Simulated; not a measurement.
# Phonon sideband

A model of a colour centre with displaced harmonic modes; the modes are chosen for illustration and stand for no material. The left panel shows four vibrations and how strongly an electronic transition excites each, the right one the spectrum that follows at 200 K. The transition without any vibration lies at 5.420 eV (dashed).

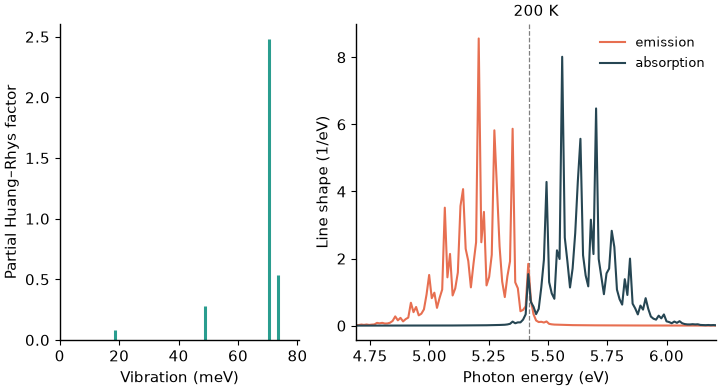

The Huang–Rhys factors add up to 3.38, the mean number of quanta that the transition leaves behind at low temperature. The mode at 70.3 meV carries the largest part of the relaxation energy, which is 0.23 eV in all. At absolute zero the zero-phonon line has a share exp(−3.38) = 0.034 of the line shape, before the factor of the photon energy that emission and absorption add; the rest makes the sideband. Emission peaks at 5.208 eV and absorption at 5.560 eV, on either side of the zero-phonon line.

Unless a measurement is named, the values are calculated.

Run time: 0.61 s on 1 thread of Arm Neoverse N1, shared host (sum-sidebands (post-processing)).
